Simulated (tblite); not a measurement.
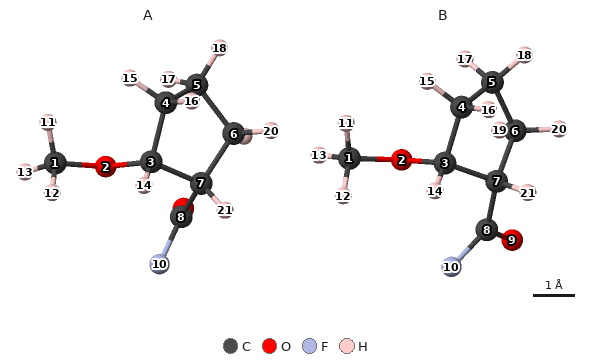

Two geometries of C$_{7}$H$_{11}$FO$_{2}$, drawn at one scale. One is the start of a relaxation, the other its converged end. A ball-and-stick model, seen at a tilt.

Level of theory: GFN2-xTB geometry optimisation, gas phase in tblite. 

Question: Which geometry has the lower energy?

Answer: Structure A is the relaxed one. Over 131 geometry steps the energy falls by 27.4 kJ/mol. O9 moves most after the best rigid fit: 1.22 Å. By element the largest moves are O 1.22 Å, H 1.02 Å, C 0.50 Å, F 0.28 Å. Some distances before and after: C8–O9 1.227 → 1.177 Å, C8–F10 1.331 → 1.365 Å, C1–O2 1.438 → 1.404 Å, C4–H16 1.110 → 1.091 Å. Bond angles that change, for instance: C7–C8–F10 118.2° → 110.2°, C7–C8–O9 124.6° → 130.5°, C3–C7–C8 112.1° → 108.6°. Among other motions, torsion angles change about C6–C7 by about 40°, C7–C8 by about 40°, C5–C6 by about 35°.

Timing: the GFN2-xTB geometry optimisation behind this (21 atoms in its input) took 0.79 s of wall time on one thread of Arm Neoverse V2, with a peak memory of 0.18 GiB. The host was shared with other jobs.
